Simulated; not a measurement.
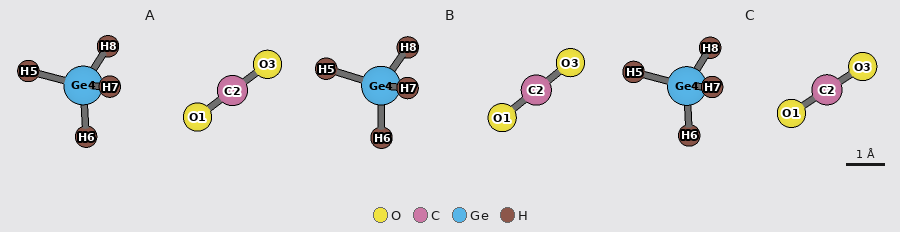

3 geometries from one relaxation of CH$_{4}$GeO$_{2}$ (coarse preliminary run), in shuffled order. Style: ball-and-stick. Shown face on.

All numbers below come from an electronic-structure code, RKS PBE-D4/def2-SVP. Settings: force threshold 0.03 eV/Å; at most 250 steps.

**Put them in the order of the run, from the start to the converged end.**

C, A, B. They are steps 0, 1, 6, at +0.307 eV, +0.015 eV relative to the last. The energy falls by 0.307 eV in 6 geometry steps. Largest force component: 2.8 eV/Å at the start, 0.013 eV/Å at the end. The atom that moves furthest after the best rigid fit is O1 (0.31 Å). By element the largest moves are O 0.31 Å, C 0.25 Å, H 0.22 Å, Ge 0.16 Å. Some distances before and after: Ge4–H6 1.476 → 1.547 Å, Ge4–H5 1.489 → 1.550 Å, C2–O3 1.143 → 1.173 Å. The run took 6 s on 4 threads of Arm Neoverse V1, with other jobs on the host.

Limits of the set-up: the start holds two separate molecules, 2.8 Å apart at their closest, whose relative position is a soft coordinate.
